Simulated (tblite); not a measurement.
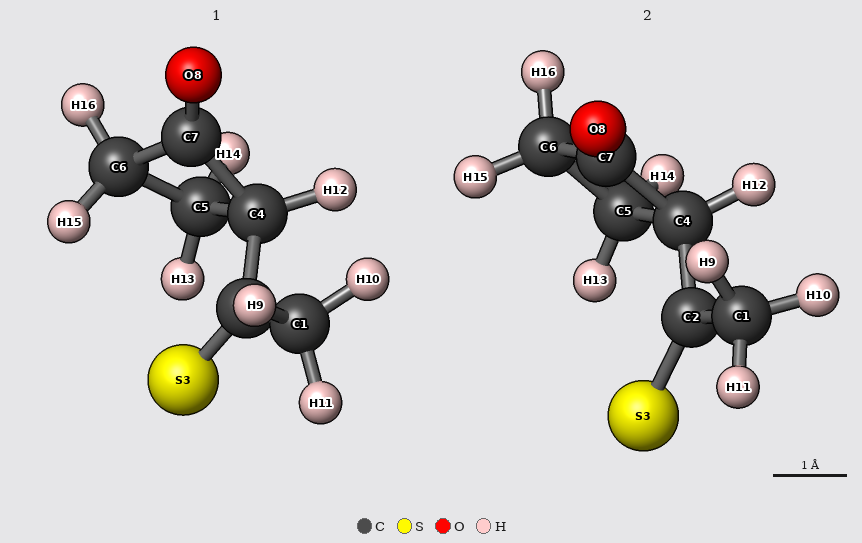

Two geometries of C6H8OS, drawn at one scale. One is the start of a relaxation, the other its converged end. Style: ball-and-stick. Shown from a free direction.

Theory: GFN2-xTB geometry optimisation, gas phase in tblite 0.8.0. 

**Which one is relaxed?**

Structure 2 is the relaxed one. The atom that moves furthest after the best rigid fit is O8 (0.92 Å). By element the largest moves are O 0.92 Å, H 0.84 Å, S 0.64 Å, C 0.39 Å. Among the contacts that change: S3–C5 2.801 → 3.125 Å, C2–S3 1.436 → 1.626 Å, C1–H11 1.127 → 1.086 Å, C4–C7 1.501 → 1.538 Å. Bond angles that change, for instance: H15–C6–H16 115.4° → 108.4°, S3–C2–C4 116.6° → 122.6°, C5–C6–H16 110.5° → 116.0°. Among other motions, torsion angles change about C1–C2 by about 40°, C4–C7 by about 25°, C4–C5 by about 25°. The energy falls by 166.6 kJ/mol in 93 geometry steps.

Cost: the GFN2-xTB geometry optimisation behind this (16 atoms in its input) needed 2 s of wall time on one thread of Intel Xeon at 2.5 GHz, with a peak memory of 0.18 GiB. The host was shared with other jobs.
